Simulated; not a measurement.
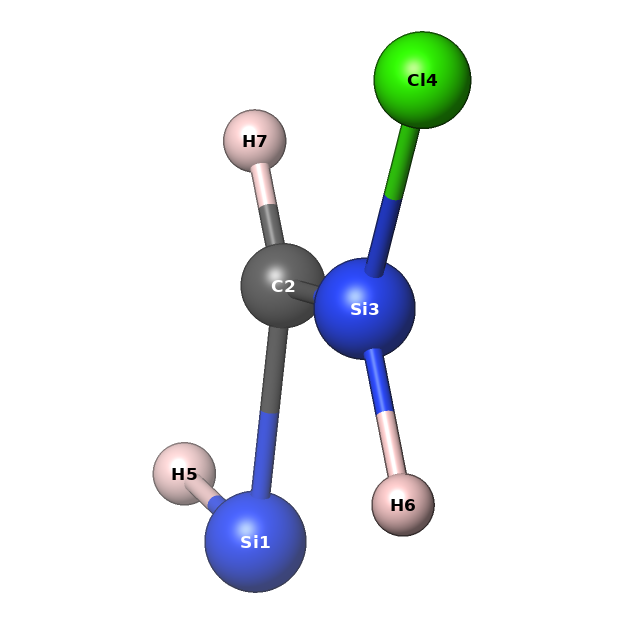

C2 lies behind Si3. The molecule seen a little off the Si3–C2 bond, Si3 in front. Atoms fade into the background with distance from the viewer. The geometry was computed by an optimisation with PBE0-D4/def2-TZVP. No frequency run is at hand to confirm it as a minimum.

What is the torsion angle Cl4–Si3–C2–Si1? The sign is positive where the front bond must turn clockwise to cover the back bond.

Answer. 180°, antiperiplanar (anti).

The PBE0-D4/def2-TZVP run behind this (7 atoms in its input) took 65 s of wall time on 2 threads of Intel Xeon Platinum 8259CL. The host was shared, so the time is rough. The program was a development build.
